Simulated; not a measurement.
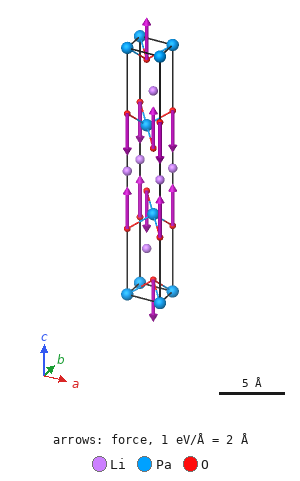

Starting geometry of solid LiPaO₂ (built on the NaFeO2 type) (coarse preliminary run) with the computed forces as purple arrows. The picture is a ball-and-stick view of the conventional cell (3 times the calculation's cell), seen slightly off an axis. Lengths and directions refer to the drawn axes.

The calculation used DFT LDA, scalar-relativistic, plane waves, PAW. Set-up: plane-wave cutoff 420 eV; k-point mesh 6 × 6 × 6; occupations gaussian; smearing width 0.05 eV; collinear spin; cell relaxed at fixed volume; force threshold 0.04 eV/Å; at most 40 steps.

> Is this structure relaxed? If not, where do the atoms go?

It isn't relaxed: the largest force vector, on O atoms, is 1.70 eV/Å. The atoms end up moving mostly along the starting forces (cosine between the two patterns 1.00). The largest moves relative to the cell, 0.56 Å, are those of O atoms. Li and Pa stay in place. The drawn cell changes at constant volume: a = b 3.652 → 3.637 Å (−0.4 %), c 19.890 → 20.055 Å (+0.8 %). Some distances before and after: O–Pa 2.491 → 2.238 Å. Among the angles between lasting bonds that change: Pa–O–Pa 94.3° → 108.7°, O–Pa–O 85.7° → 71.3°, O–Pa–O 94.3° → 108.7°. The space group stays R-3m (No. 166). The energy falls by 1.287 eV per cell of the calculation in 5 accepted moves (6 points after the start). Largest force component: 1.7 eV/Å at the start, 0.016 eV/Å at the end. Pressure: −18.94 GPa at the start and −0.58 GPa at the end. At 1 point the geometry stayed and the basis and grid were re-selected for the new cell (energy shift of less than 0.05 meV per cell of the calculation at most each time).

The LDA fixed-volume relaxation behind this (4 atoms in its input) took 26 s of wall time on 4 threads of Arm Neoverse N1, with a peak memory of 0.47 GiB. Launch command: `dft run input.yaml --threads 4 --pin off --max-ram 4096MiB --backend cpu --events-out ev --progress --plain --runs-dir out`. The host was shared with other jobs. The program was a development build.
